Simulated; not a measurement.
# Band structure of 1T-BiSI bilayer

1T-BiSI bilayer, with a = 4.059 Å in the plane. The bands below were taken from a PBE calculation with spin–orbit coupling by the program (a plane-wave cutoff of 420 eV and 12 × 12 × 1 k-points). Zero is the top of the valence band.

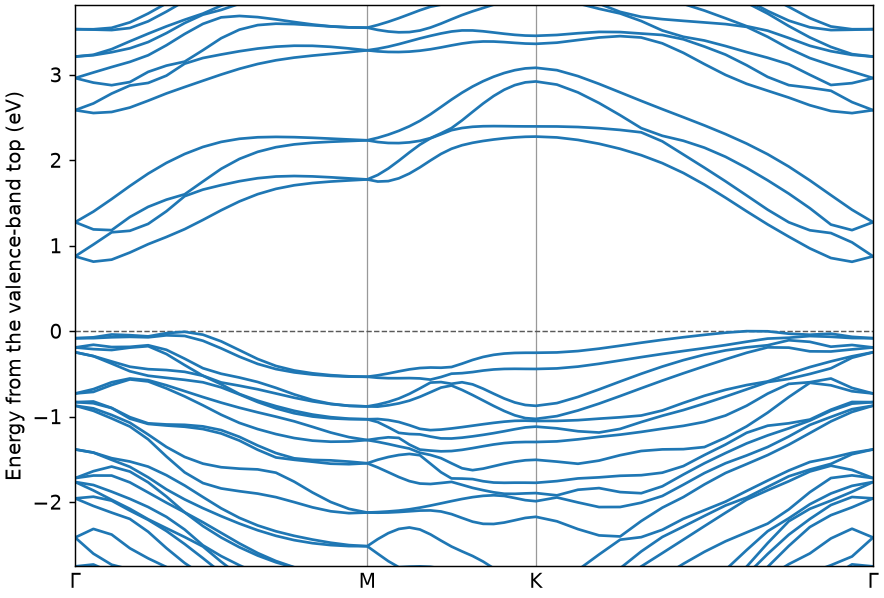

On the lines shown, the highest filled state is between Γ and K (about 37 % of the way from Γ), the lowest empty one between Γ and K (about 6 % of the way from Γ). That makes an indirect gap of 0.81 eV. Vertical transitions start at 0.88 eV, between Γ and M (about 12 % of the way from Γ). Another maximum, between Γ and M (about 37 % of the way from Γ), lies only 8 meV lower. Another minimum, between Γ and M (about 6 % of the way from Γ), lies only 2 meV higher. Gaps from PBE tend to fall short of measured ones, often by a third or more.

The run (SCF and bands, PBE, spin-orbit, BiSI, 6 atoms, k-mesh 12×12×1, cutoff 420 eV) took 82 s on 4 threads of Intel Xeon 6975P-C (Granite Rapids), shared host.
